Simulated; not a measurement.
**LiCl (001) on Cu(100): work function and capacitance**

Aim: how a film of LiCl (001) changes the work function of Cu(100), and how thick it looks to a field.

Method: plane-wave DFT, PBE-D3(BJ), built-in PAW.

### Step 1. The starting structure

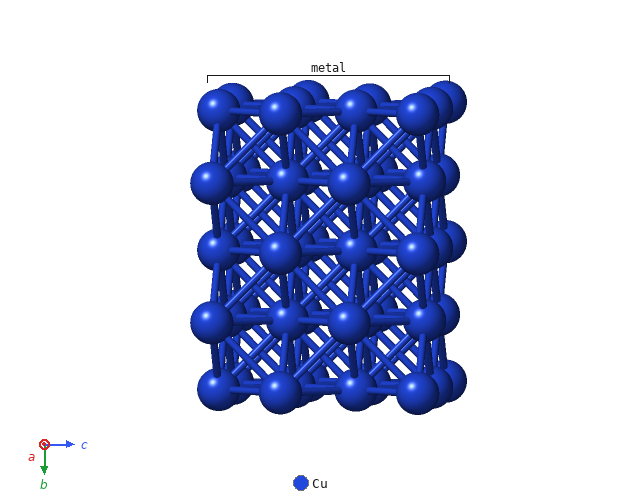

The starting structure, seen from the side, with the c axis across the page (copper blue). 2×2×1 cells are drawn. Some periodic images of atoms are drawn too.

The cell holds 8 atoms: 8 Cu. Its edges and angles: a = 3.635 Å, b = 3.635 Å, c = 23.386 Å, α = 90.0°, β = 90.0°, γ = 90.0°. Vacuum lies along c.

### Step 2. The bare metal

The metal alone, strained to the film's lattice, gives the work function from which the change is counted. The dipole correction removes the false field that a one-sided slab makes across the periodic vacuum, so each face gets a flat vacuum level of its own.

input.yaml

```yaml
crystal:
  lattice:
    - [3.63452886, 0.0, 0.0]
    - [0.0, 3.63452886, 0.0]
    - [0.0, 0.0, 23.3857442333]
  atoms:
    - { symbol: Cu, position: [0.0, 0.5, 0.3848498431] }
    - { symbol: Cu, position: [0.5, 0.0, 0.3848498431] }
    - { symbol: Cu, position: [0.0, 0.0, 0.4616166144] }
    - { symbol: Cu, position: [0.5, 0.5, 0.4616166144] }
    - { symbol: Cu, position: [0.0, 0.5, 0.5383833856] }
    - { symbol: Cu, position: [0.5, 0.0, 0.5383833856] }
    - { symbol: Cu, position: [0.0, 0.0, 0.6151501569] }
    - { symbol: Cu, position: [0.5, 0.5, 0.6151501569] }
kpoints:
  mp_grid: { grid: [10, 10, 1] }
hamiltonian:
  xc: pbe
  dispersion: d3bj
scf:
  occupations: { method: fermi_dirac, width: 0.1 }
  convergence: { dr2_threshold: 1.0e-09 }
efield:
  axis: 3
  dipole_correction: true
  ramp_position: 0.97
  ramp_width: 0.06
relax:
  f_tol: 0.01
  max_steps: 90
  constraints: [{ sites: [0, 1, 2, 3] }]
output:
  write_potential: true
  write_density: true
  volumetric_format: npy
```

Run with:

```sh
$ dft run input.yaml --threads 4 --pin off --max-ram 12288MiB --backend cpu --events-out ev --progress --plain --runs-dir out
```

Numbers of over 12 decimals in the logs are rounded to 6 here.

The program printed:

```text
Engine: dft, aarch64-unknown-linux-gnu
Pseudopotentials: kind: paw
Pseudopotential: Cu, paw, valence charge 19, recommended cutoff 420 eV (normal), Cu.paw
Functional definition: PBE
  parameter kappa = 0.804
  parameter beta = 0.066725
  exchange = pbe_x(kappa = kappa, mu = beta*pi^2/3)
  correlation = pbe_c(beta = beta)
Crystal: 8 atoms, lattice volume = 308.921 Å³
Basis set: ecut = 420 eV, 6007 PW (Γ), exchange–correlation on 50×50×320 points (8 copies of the dense FFT grid, shifted against one another)
Bands: 92, of which v1, the nominal top of the filled ones, is band 76 counted from 1 (75 counted from 0)
Symmetry: 16 space group operations
k-points: 21 of 100
Non-local potential: Cu, projectors of the file, l = 0: 3, l = 1: 2, l = 2: 3, l = 3: 1
PAW form: soft (Blöchl's): semilocal exchange-correlation on the pseudo side does not see the compensation charge
PAW one-centre angular grid: Cu, 590 points (default); XC on 64 Gauss nodes
Initial density: superposition of atomic densities (neutral atoms: chi_scale 0, normalization atom), corrected by the library's trained network
Initial wavefunctions: pseudopotential atomic-orbital guess
Functional: x = pbe(κ = 0.804, μ = 0.219515), c = pbe(β = 0.066725)
SCF iter   1: F=—  HF=-53002.169557 eV  |F-HF|=—  |Δ(HF+E_count)|=         —  Δρ=1.50e-3  dr2=2.34e-2  ethr=1.77e-3  p=-0.000 e·Å  D=-1.22e-13 V/Å  ΔV_dip=0.00 eV  dr2_dipole=1.21e-7  V_vac-E_F(+/−)=4.48/4.48 eV  ⟨swp⟩=7.7  Hψ=8096  notcnv=0  defer=52
efield: sawtooth ramp at fractional position 0.9700 (set: `efield.ramp_position`, or a place that a band, a saddle search or an elastic batch's reference lends), width 0.0600; the density the first Hamiltonian is built on has a dipole p = -0.000 e·Å; the dipole correction subtracts the counter field D = -1.22e-13 V/Å, which shifts the + side's vacuum level by +0.00 eV against the − side's; the planar-averaged density in the ramp window peaks in size at 3.1e-5 e/Å³
preconditioner: auto → LDOS  [metal: Δε(μ)=0.058 eV  Ē_g=7.943 eV  σ=0.100 eV  W_gap=0.14  n_scr=70 (ndim 8)  ℏωp=19.8 eV  f_vac=0.640  D(μ)=2.32/eV (n_scr^D=8)  β→1.0]
SCF iter   2: F=—  HF=-53002.188435 eV  |F-HF|=—  |Δ(HF+E_count)|=   1.89e-2  Δρ=4.22e-3  dr2=3.76e-2  ethr=1.54e-5  p=0.000 e·Å  D=2.27e-6 V/Å  ΔV_dip=-0.00 eV  dr2_dipole=8.64e-8  V_vac-E_F(+/−)=4.57/4.57 eV  ⟨swp⟩=2.9  Hψ=4336  notcnv=0  defer=122
SCF iter   3: F=—  HF=-53002.184492 eV  |F-HF|=—  |Δ(HF+E_count)|=   3.94e-3  Δρ=3.18e-3  dr2=1.74e-2  ethr=1.54e-5  p=-0.000 e·Å  D=-4.04e-6 V/Å  ΔV_dip=0.00 eV  dr2_dipole=8.27e-8  V_vac-E_F(+/−)=4.57/4.57 eV  ⟨swp⟩=2.0  Hψ=3581  notcnv=0  defer=122
SCF iter   4: F=—  HF=-53002.180165 eV  |F-HF|=—  |Δ(HF+E_count)|=   4.33e-3  Δρ=2.60e-4  dr2=1.29e-4  ethr=1.15e-5  p=0.000 e·Å  D=1.53e-5 V/Å  ΔV_dip=-0.00 eV  dr2_dipole=4.68e-9  V_vac-E_F(+/−)=4.55/4.55 eV  ⟨swp⟩=2.0  Hψ=2672  notcnv=0  defer=122
SCF iter   5: F=—  HF=-53002.180152 eV  |F-HF|=—  |Δ(HF+E_count)|=   1.29e-5  Δρ=3.06e-4  dr2=1.92e-4  ethr=8.51e-8  p=-0.000 e·Å  D=-1.39e-5 V/Å  ΔV_dip=0.00 eV  dr2_dipole=1.20e-8  V_vac-E_F(+/−)=4.55/4.55 eV  ⟨swp⟩=3.0  Hψ=4158  notcnv=0  defer=121
SCF iter   6: F=—  HF=-53002.180121 eV  |F-HF|=—  |Δ(HF+E_count)|=   3.13e-5  Δρ=1.26e-4  dr2=3.09e-5  ethr=8.51e-8  p=0.000 e·Å  D=8.53e-6 V/Å  ΔV_dip=-0.00 eV  dr2_dipole=1.08e-8  V_vac-E_F(+/−)=4.55/4.55 eV  ⟨swp⟩=2.0  Hψ=2880  notcnv=0  defer=121
SCF iter   7: F=—  HF=-53002.180118 eV  |F-HF|=—  |Δ(HF+E_count)|=   2.45e-6  Δρ=2.70e-5  dr2=1.82e-6  ethr=2.03e-8  p=0.000 e·Å  D=1.04e-6 V/Å  ΔV_dip=-0.00 eV  dr2_dipole=9.88e-10  V_vac-E_F(+/−)=4.55/4.55 eV  ⟨swp⟩=2.0  Hψ=2657  notcnv=0  defer=121
SCF iter   8: F=—  HF=-53002.179824 eV  |F-HF|=—  |Δ(HF+E_count)|=   2.95e-4  Δρ=1.36e-5  dr2=4.61e-7  ethr=1.20e-9  p=0.000 e·Å  D=2.85e-6 V/Å  ΔV_dip=-0.00 eV  dr2_dipole=3.06e-9  V_vac-E_F(+/−)=4.56/4.56 eV  ⟨swp⟩=2.0  Hψ=2797  notcnv=0  defer=118
SCF iter   9: F=—  HF=-53002.179824 eV  |F-HF|=—  |Δ(HF+E_count)|=   1.10e-7  Δρ=7.52e-6  dr2=1.28e-7  ethr=3.03e-10  p=-0.000 e·Å  D=-9.09e-7 V/Å  ΔV_dip=0.00 eV  dr2_dipole=5.10e-10  V_vac-E_F(+/−)=4.56/4.56 eV  ⟨swp⟩=2.0  Hψ=2793  notcnv=0  defer=118
SCF iter  10: F=—  HF=-53002.179824 eV  |F-HF|=—  |Δ(HF+E_count)|=   1.54e-7  Δρ=2.16e-6  dr2=9.94e-9  ethr=8.42e-11  p=0.000 e·Å  D=4.95e-7 V/Å  ΔV_dip=-0.00 eV  dr2_dipole=2.61e-14  V_vac-E_F(+/−)=4.56/4.56 eV  ⟨swp⟩=2.0  Hψ=2714  notcnv=0  defer=118
SCF iter  11: F=—  HF=-53002.179824 eV  |F-HF|=—  |Δ(HF+E_count)|=   3.09e-9  Δρ=1.38e-6  dr2=4.25e-9  ethr=6.54e-12  p=-0.000 e·Å  D=-2.93e-7 V/Å  ΔV_dip=0.00 eV  dr2_dipole=4.49e-12  V_vac-E_F(+/−)=4.56/4.56 eV  ⟨swp⟩=2.5  Hψ=3200  notcnv=0  defer=118
SCF iter  12: F=-53002.179824 eV  HF=-53002.179824 eV  |F-HF|=7.01e-9  |Δ(HF+E_count)|=   5.31e-9  Δρ=4.89e-7  dr2=6.47e-10  ethr=1.00e-12  p=0.000 e·Å  D=7.59e-8 V/Å  ΔV_dip=-0.00 eV  dr2_dipole=8.58e-13  V_vac-E_F(+/−)=4.56/4.56 eV  ⟨swp⟩=6.8  Hψ=11600  notcnv=0
SCF 1 converged in 12 iterations: F = -53002.179824 eV  dr2 = 6.47e-10
  greatest PAW one-centre occupation: 1.000 electrons in one spin orbital (limit 2), on the Cu atom at site 7 (counted from 0), in its partial waves of l = 0
relax step   1: F+E_penalty+E_count = -53002.17982399 eV  Δ(F+E_penalty+E_count) = +0.000e0 eV  max|allowed force component| = 2.828e-1 eV/Å  Δτ_max = 0.0000 Å  (12 SCF iters, accepted)
Initial density: handed on by an earlier stage of this run
Initial wavefunctions: those handed on with the density
iter 1 solved again at ethr=9.03e-6 eV; its pass at ethr=3.10e-3 eV (dr2=1.37e-2 eV) is discarded
SCF iter   1: F=—  HF=-53002.199244 eV  |F-HF|=—  |Δ(HF+E_count)|=         —  Δρ=2.63e-3  dr2=1.28e-2  ethr=9.03e-6  p=-0.000 e·Å  D=-1.48e-6 V/Å  ΔV_dip=0.00 eV  dr2_dipole=3.71e-4  V_vac-E_F(+/−)=4.55/4.55 eV  ⟨swp⟩=2.1  Hψ=6264  notcnv=0  defer=140
efield: sawtooth ramp at fractional position 0.9700 (set: `efield.ramp_position`, or a place that a band, a saddle search or an elastic batch's reference lends), width 0.0600; the density the first Hamiltonian is built on has a dipole p = -0.000 e·Å; the dipole correction subtracts the counter field D = -1.48e-6 V/Å, which shifts the + side's vacuum level by +0.00 eV against the − side's; the planar-averaged density in the ramp window peaks in size at 2.4e-5 e/Å³
preconditioner: auto → LDOS  [metal: Δε(μ)=0.028 eV  Ē_g=8.028 eV  σ=0.100 eV  W_gap=0.07  n_scr=70 (ndim 8)  ℏωp=19.8 eV  f_vac=0.641  D(μ)=2.30/eV (n_scr^D=8)  β→1.0]
[...]
SCF iter  11: F=—  HF=-53002.203030 eV  |F-HF|=—  |Δ(HF+E_count)|=   1.22e-8  Δρ=1.50e-6  dr2=5.21e-9  ethr=1.94e-11  p=0.002 e·Å  D=1.15e-3 V/Å  ΔV_dip=-0.03 eV  dr2_dipole=1.62e-11  V_vac-E_F(+/−)=4.53/4.56 eV  ⟨swp⟩=2.0  Hψ=2606  notcnv=0  defer=138
SCF iter  12: F=—  HF=-53002.203030 eV  |F-HF|=—  |Δ(HF+E_count)|=   5.71e-8  Δρ=7.67e-7  dr2=1.01e-9  ethr=3.43e-12  p=0.002 e·Å  D=1.15e-3 V/Å  ΔV_dip=-0.03 eV  dr2_dipole=5.14e-11  V_vac-E_F(+/−)=4.53/4.56 eV  ⟨swp⟩=2.2  Hψ=2748  notcnv=0  defer=138
SCF iter  13: F=-53002.203030 eV  HF=-53002.203030 eV  |F-HF|=2.11e-10  |Δ(HF+E_count)|=   1.36e-8  Δρ=1.32e-7  dr2=3.93e-11  ethr=1.00e-12  p=0.002 e·Å  D=1.15e-3 V/Å  ΔV_dip=-0.03 eV  dr2_dipole=1.84e-12  V_vac-E_F(+/−)=4.53/4.56 eV  ⟨swp⟩=8.0  Hψ=11231  notcnv=0
SCF 3 converged in 13 iterations: F = -53002.203030 eV  dr2 = 3.93e-11
relax step   3: F+E_penalty+E_count = -53002.20303009 eV  Δ(F+E_penalty+E_count) = -8.345e-3 eV  max|allowed force component| = 1.066e-2 eV/Å  Δτ_max = 0.0571 Å  (13 SCF iters, accepted)
SCF iter   1: F=—  HF=-53002.203424 eV  |F-HF|=—  |Δ(HF+E_count)|=         —  Δρ=1.50e-4  dr2=3.73e-5  ethr=3.45e-7  p=0.002 e·Å  D=1.15e-3 V/Å  ΔV_dip=-0.03 eV  dr2_dipole=7.47e-7  V_vac-E_F(+/−)=4.53/4.56 eV  ⟨swp⟩=2.5  Hψ=3500  notcnv=0  defer=138
efield: sawtooth ramp at fractional position 0.9700 (set: `efield.ramp_position`, or a place that a band, a saddle search or an elastic batch's reference lends), width 0.0600; the density the first Hamiltonian is built on has a dipole p = 0.002 e·Å; the dipole correction subtracts the counter field D = 1.15e-3 V/Å, which shifts the + side's vacuum level by -0.03 eV against the − side's; the planar-averaged density in the ramp window peaks in size at 2.1e-5 e/Å³
preconditioner: auto → LDOS  [metal: Δε(μ)=0.057 eV  Ē_g=8.059 eV  σ=0.100 eV  W_gap=0.14  n_scr=70 (ndim 8)  ℏωp=19.8 eV  f_vac=0.643  D(μ)=2.29/eV (n_scr^D=8)  β→1.0]
SCF iter   2: F=—  HF=-53002.203392 eV  |F-HF|=—  |Δ(HF+E_count)|=   3.22e-5  Δρ=2.17e-4  dr2=9.13e-5  ethr=2.45e-8  p=0.002 e·Å  D=1.22e-3 V/Å  ΔV_dip=-0.03 eV  dr2_dipole=5.42e-7  V_vac-E_F(+/−)=4.53/4.56 eV  ⟨swp⟩=2.6  Hψ=3814  notcnv=0  defer=138
SCF iter   3: F=—  HF=-53002.203400 eV  |F-HF|=—  |Δ(HF+E_count)|=   7.65e-6  Δρ=1.82e-4  dr2=6.40e-5  ethr=2.45e-8  p=0.002 e·Å  D=1.08e-3 V/Å  ΔV_dip=-0.03 eV  dr2_dipole=1.31e-6  V_vac-E_F(+/−)=4.53/4.56 eV  ⟨swp⟩=2.7  Hψ=3516  notcnv=0  defer=138
SCF iter   4: F=—  HF=-53002.203384 eV  |F-HF|=—  |Δ(HF+E_count)|=   1.57e-5  Δρ=7.63e-5  dr2=1.11e-5  ethr=2.45e-8  p=0.002 e·Å  D=1.08e-3 V/Å  ΔV_dip=-0.03 eV  dr2_dipole=2.66e-8  V_vac-E_F(+/−)=4.53/4.56 eV  ⟨swp⟩=2.0  Hψ=2528  notcnv=0  defer=138
SCF iter   5: F=—  HF=-53002.203056 eV  |F-HF|=—  |Δ(HF+E_count)|=   3.28e-4  Δρ=1.92e-5  dr2=6.86e-7  ethr=7.32e-9  p=0.002 e·Å  D=1.11e-3 V/Å  ΔV_dip=-0.03 eV  dr2_dipole=7.08e-9  V_vac-E_F(+/−)=4.53/4.56 eV  ⟨swp⟩=2.0  Hψ=2534  notcnv=0  defer=138
SCF iter   6: F=—  HF=-53002.203056 eV  |F-HF|=—  |Δ(HF+E_count)|=   1.48e-7  Δρ=3.45e-6  dr2=2.70e-8  ethr=4.52e-10  p=0.002 e·Å  D=1.11e-3 V/Å  ΔV_dip=-0.03 eV  dr2_dipole=1.09e-9  V_vac-E_F(+/−)=4.53/4.56 eV  ⟨swp⟩=2.1  Hψ=2885  notcnv=0  defer=138
SCF iter   7: F=—  HF=-53002.203056 eV  |F-HF|=—  |Δ(HF+E_count)|=   8.72e-8  Δρ=2.17e-6  dr2=1.00e-8  ethr=1.78e-11  p=0.002 e·Å  D=1.11e-3 V/Å  ΔV_dip=-0.03 eV  dr2_dipole=2.94e-10  V_vac-E_F(+/−)=4.53/4.56 eV  ⟨swp⟩=2.4  Hψ=3422  notcnv=0  defer=138
SCF iter   8: F=—  HF=-53002.203056 eV  |F-HF|=—  |Δ(HF+E_count)|=   1.37e-8  Δρ=8.50e-7  dr2=1.55e-9  ethr=6.61e-12  p=0.002 e·Å  D=1.11e-3 V/Å  ΔV_dip=-0.03 eV  dr2_dipole=2.40e-11  V_vac-E_F(+/−)=4.53/4.56 eV  ⟨swp⟩=2.0  Hψ=2552  notcnv=0  defer=138
SCF iter   9: F=-53002.203056 eV  HF=-53002.203056 eV  |F-HF|=1.10e-9  |Δ(HF+E_count)|=   5.86e-9  Δρ=2.05e-7  dr2=1.15e-10  ethr=1.00e-12  p=0.002 e·Å  D=1.11e-3 V/Å  ΔV_dip=-0.03 eV  dr2_dipole=4.73e-12  V_vac-E_F(+/−)=4.53/4.56 eV  ⟨swp⟩=8.1  Hψ=10928  notcnv=0
SCF 4 converged in 9 iterations: F = -53002.203056 eV  dr2 = 1.15e-10
relax step   4: F+E_penalty+E_count = -53002.20305610 eV  Δ(F+E_penalty+E_count) = -2.601e-5 eV  max|allowed force component| = 6.412e-5 eV/Å  Δτ_max = 0.0024 Å  (9 SCF iters, accepted)
NSCF: frozen V_eff on 21 k-points
the search or the solves at the SCF's close seem to have found levels that the self-consistency loop had missed (the run counts 1). By its estimate they hold under 1e-12 electrons; where the run keeps them, the occupations were computed again with them
WARN: The output density's exchange-correlation potential varies sharply where the density is thin. Do not read a vacuum level from v_tot or v_xc, or from such a field of the output density. On a cell that repeats whose density bears no net charge and no dipole along the vacuum's axis use v_es (v_loc + v_h of the components); under efield.dipole_correction with no amplitude use v_es + v_field, which holds any externa [...]
SCF converged after 9 iterations
Free energy (F): -53002.203056 eV
Harris-Foulkes:  -53002.203056 eV  (|F-HF|=1.10e-9)
Internal energy: -53002.124425 eV  (E = F + TS)
E sigma→0 (E₀):  -53002.163741 eV
Entropy (-TS):   -0.078631 eV (-9.829 meV/atom)
Fermi energy:    2.020034 eV
Dipole field:    D = 0.001114 V/Å  (p = 0.001902 e·Å, saw-weighted, corrected)
Work function:   Φ+ = 4.5304 eV   Φ− = 4.5564 eV
Levels:          The Fermi level and band energies are counted from a zero that moves with the ramp; work functions are not
--- Per-component energies (eV) ---
  E_band       = -5082.817693
  E_kinetic    = 2397.402851
  E_local      = -339078.339598  (includes V_loc(G=0)·N_el)
  E_nonlocal   = 3134.519072
  E_hartree    = 166511.078718
  E_xc         = -710.460848
  E_vxc        = -916.260669  (∫ρ·V_xc dr)
  E_paw        = -13317.875508  (= ΣΔE_a)
  E_vpaw       = -3642.305066  (= ΣTr[D̂ρ^β])
  E_aug_tail   = 0.002241  (compensation charges beyond the density's cutoff)
  E_efield     = 0.000001  (sawtooth field / dipole correction)
  E_vefield    = 0.004954  (∫n·V_field dr)
  E_ewald      = 128064.790797
  E_disp       = -3.242152  (pairwise vdW)
  E_smearing   = -0.078631  (= −TS)
  E_closure    = -0.000000  (closes the sum)
  Σ components = -53002.203056   (vs F -53002.203056, Δ=0.00e0)
--- Forces (eV/Å), atoms counted from 1 ---
  atom   1  Cu    -0.00000000     0.00000000     0.27830076
  atom   2  Cu    -0.00000000    -0.00000000     0.27830076
  atom   3  Cu    -0.00000000    -0.00000000    -0.27838283
  atom   4  Cu     0.00000000    -0.00000000    -0.27838283
  atom   5  Cu    -0.00000000     0.00000000     0.00001407
  atom   6  Cu    -0.00000000     0.00000000     0.00001407
  atom   7  Cu     0.00000000     0.00000000     0.00006412
  atom   8  Cu     0.00000000     0.00000000     0.00006412
  max |Σ_I F_I| component: 7.76e-6 eV/Å
--- Band table (eV; the first three rows and the last of 21) ---
  k-point 0: bands = [... 72 lower, 0.5934, 0.9036, 0.9562, 1.6668, 3.3470, 4.3297, 4.3297, 6.3923, ... 12 higher]
  k-point 1: bands = [... 72 lower, 0.5906, 0.8211, 0.8793, 1.8724, 3.5803, 3.5890, 4.5918, 5.6785, ... 12 higher]
  k-point 2: bands = [... 72 lower, 0.6297, 0.6605, 0.7282, 2.2467, 2.3749, 4.0826, 4.1797, 5.2801, ... 12 higher]
  k-point 20: bands = [... 72 lower, 1.6580, 1.6580, 1.6725, 1.6725, 1.9258, 1.9258, 1.9743, 1.9743, ... 12 higher]
--- Relaxed structure (4 steps of the walk, 4 accepted, 0 SCFs on fresh bases) ---
  F+E_penalty+E_count = -53002.20305610 eV   max|allowed force component| = 6.412e-5 eV/Å
  atoms:
    - { symbol: Cu, position: [0.0, 0.5, 0.384850] }
    - { symbol: Cu, position: [0.5, 0.0, 0.384850] }
    - { symbol: Cu, position: [0.0, 0.0, 0.461617] }
    - { symbol: Cu, position: [0.5, 0.5, 0.461617] }
    - { symbol: Cu, position: [0, 0.5, 0.537388] }
    - { symbol: Cu, position: [0.5, 0, 0.537388] }
    - { symbol: Cu, position: [0, 0, 0.611144] }
    - { symbol: Cu, position: [0.5, 0.5, 0.611144] }
```

Run time: 79 s. Hardware: 4 threads of Arm Neoverse V1, shared host; peak memory 1.1 GiB; 5.1 min of CPU time.

The steps of the relaxation:

```csv
step,energy less that of the first step (eV),largest force component (eV/Å)
1,0.0000,0.2828
2,-0.0149,0.1763
3,-0.0232,0.0107
4,-0.0232,0.0001
```

Forces are held to the 16 operations that the run works with; a distortion that breaks them can't arise in this run.

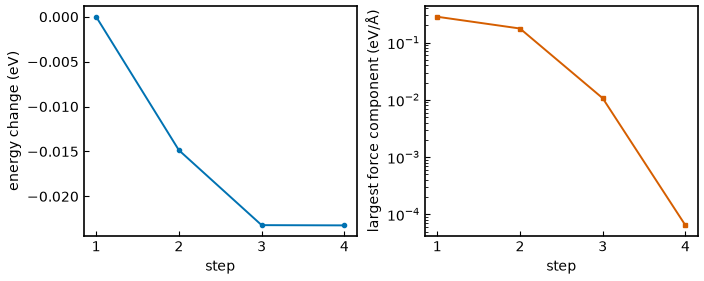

Energy and largest force along the relaxation.

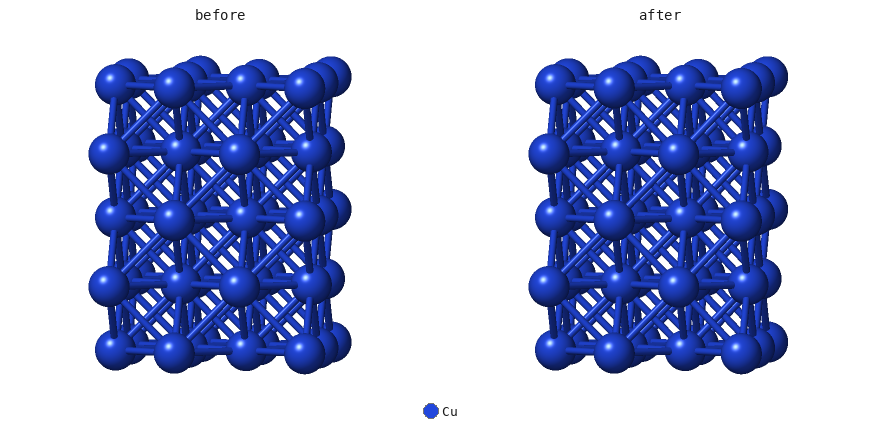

Before and after, at one scale.

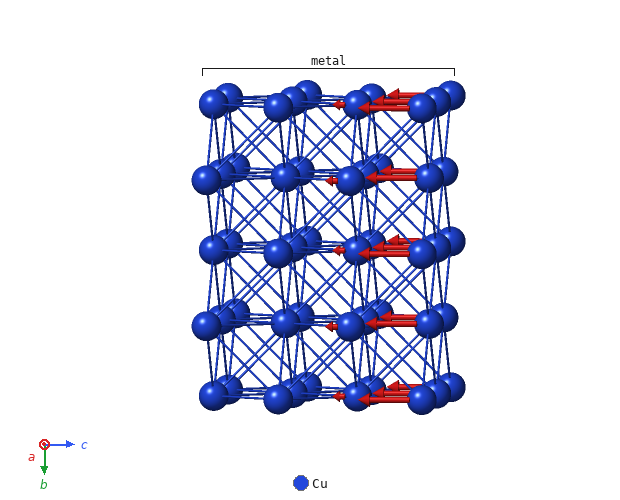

Displacements in the relaxation, exaggerated; the longest in the cell stands for 0.09 Å. 2×2×1 cells are drawn. Some periodic images of atoms are drawn too.

The atoms that moved most (Å):

| atom | dx | dy | dz | length |
| --- | --- | --- | --- | --- |
| Cu7 | 0.000 | 0.000 | -0.094 | 0.094 |
| Cu8 | 0.000 | 0.000 | -0.094 | 0.094 |
| Cu5 | 0.000 | 0.000 | -0.023 | 0.023 |
| Cu6 | 0.000 | 0.000 | -0.023 | 0.023 |

Numbers from this step:

```yaml
energy_at_zero_smearing: -53002.1637 eV
work_function_upper_face: 4.530 eV
work_function_lower_face: 4.556 eV
dipole_along_the_normal: 0.001902 e·Å
step_between_the_vacuum_levels: -0.02607 eV
```

Running mean over 1.795 and then 2.57 Å of the planar mean; the ramp of the sawtooth is left out. The electron's electrostatic potential energy less the Fermi level by z:

```csv
z (Å),electron's electrostatic potential energy less the Fermi level (eV)
4,4.56
6,4.41
8,-1.77
10,-8.55
12,-8.97
14,-7.76
16,1.60
18,4.51
20,4.53
```

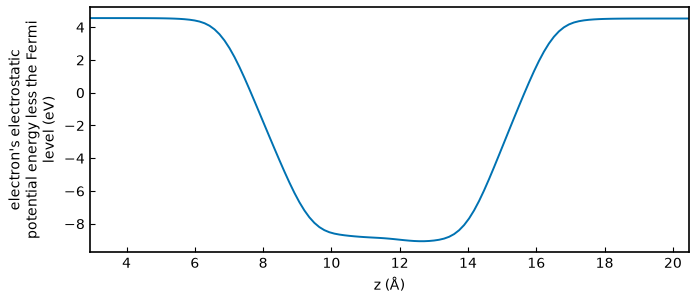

Electron's electrostatic potential energy less the Fermi level, plotted against z.

The relaxation took 4 steps and lowered the energy by 0.023 eV; the largest force on the free atoms ends at 6.4e-5 eV/Å.

The work function of the upper face is 4.53 eV.

[end of part 1 of 5]

[Logs are printed without paths, hosts, clocks, repeated set-up lines and the standing remarks that a program may print on its own settings, such as how far it seeks lower states.]

[Hosts, paths, dates, database ids (printed as entryN), source tags and the programs' standing remarks are cut or masked in the printed files.]

[Maps of the electrostatic potential energy from the program leave out the sawtooth potential of an applied field or a dipole correction, so their vacuum need not be flat; planar profiles and work functions include it.]
